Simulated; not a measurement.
```xyz
12

B    -1.1174   -1.3456   -0.0870
C    -0.9695    0.1381    0.4565
Si    0.3320    1.0579   -0.5220
P     2.3310    0.1960   -0.1402
Cl    0.3312    3.0683    0.0610
H    -0.8994   -2.2618    0.6260
H    -1.4459   -1.5388   -1.2055
H    -1.9420    0.6618    0.3539
H    -0.6767    0.1172    1.5265
H     0.0244    0.9725   -1.9576
H     2.1204    0.1033    1.2941
H     1.9118   -1.1689   -0.4056
```

Not at a stationary point (largest force 2.0 eV/Å).

Theory: SCF LDA, Gaussian basis.

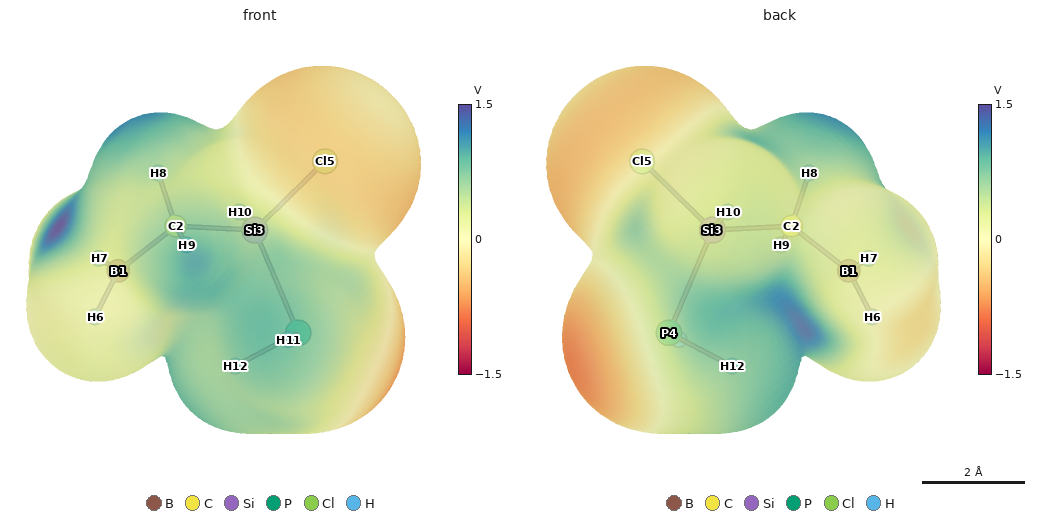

CH$_{7}$BClPSi (SMILES BC[SiH](P)Cl). The electrostatic potential painted on the density surface at 0.002 e/bohr³, seen from the front and from behind; the colour scale runs from red (negative) to blue (positive).

### Where is the surface potential most negative and most positive?

The most negative region (about −0.8 V) lies over P4, the most positive (about +1.3 V) over B1.

Run time: the run behind this (12 atoms in its input) took 4.6 s of wall time on one thread of Arm Neoverse N1. The host was shared with other jobs. The program was a development build.
